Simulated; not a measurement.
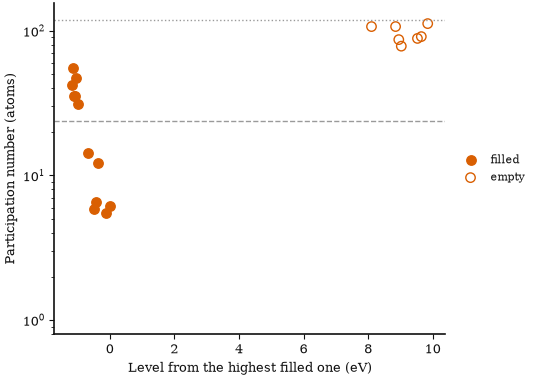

Levels near the gap of a 119-atom cell against the number of atoms over which each spreads (dotted: all atoms; dashed: a fifth of them). Host Al₂O₃ with a vacancy of Al.

Calculation on Al47O72 (defect cell), 119 atoms in the cell, cell charge −3 e.

Level of theory: DFT, HSE06, PAW, plane waves, one k point, (0.25, 0.25, 0.25), 420 eV cutoff.

Question: Which of these levels are localised (under the dashed line)?

Answer: 6 of the 19 levels shown spread over less than a fifth of the cell: −0.67 eV (filled, over about 14 atoms, mostly O), −0.49 eV (filled, over about 6 atoms, mostly O), −0.44 eV (filled, over about 7 atoms, mostly O), −0.35 eV (filled, over about 12 atoms, mostly O), −0.13 eV (filled, over about 6 atoms, mostly O) and 0.00 eV (filled, over about 6 atoms, mostly O).

Question: How far apart are the highest filled and the lowest empty level?

Answer: The lowest empty level lies 8.10 eV above the highest filled one.

One k point in a finite cell, so levels carry errors of tenths of an eV.

Run time: the HSE06 single point behind this (119 atoms in its input) took 61 s on one NVIDIA H100 GPU, with 4 threads of AMD EPYC 7R13. The host was shared, so the time is rough. The program was a development build.
